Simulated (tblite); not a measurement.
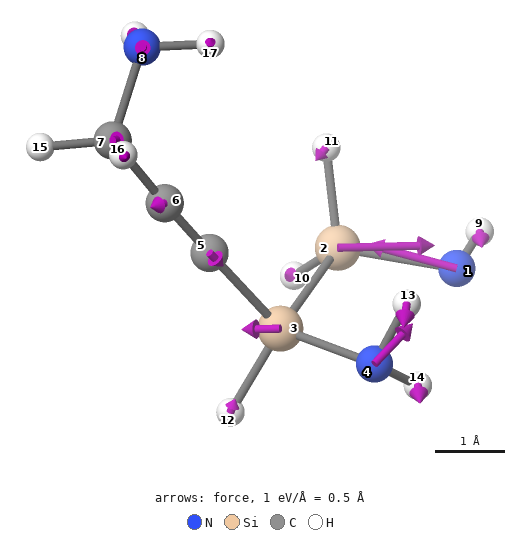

Starting geometry of C₃H₁₀N₃Si₂ (multiplicity 2) with the computed forces as purple arrows. A ball-and-stick model, seen from a free direction.

The calculation used GFN2-xTB geometry optimisation, gas phase (tblite 0.8.0). 

**What follows when this structure is relaxed?**

It isn't relaxed: the largest force vector, on a Si atom, is 2.96 eV/Å. The final displacements have little in common with the starting forces (cosine between the two patterns 0.20). After 177 geometry steps the energy has fallen by 106.4 kJ/mol. The largest move after the best rigid fit is that of an H atom, 1.40 Å. By element the largest moves are H 1.40 Å, N 0.48 Å, Si 0.43 Å, C 0.20 Å. Some distances before and after: N–Si 1.779 → 1.638 Å, Si–Si 2.368 → 2.419 Å, H–Si 1.493 → 1.462 Å, H–N 1.034 → 1.008 Å. Bond angles that change, for instance: N–Si–H 108.9° → 129.3°, Si–N–H 106.5° → 123.3°, Si–N–H 103.7° → 118.9°. Among other motions, groups turn about N–Si by about 85°, Si–Si by about 35°.

Cost: the GFN2-xTB geometry optimisation behind this (18 atoms in its input) needed 1.6 s of wall time on one thread of Arm Neoverse V1, with a peak memory of 0.18 GiB. The host was shared, so the time is rough.
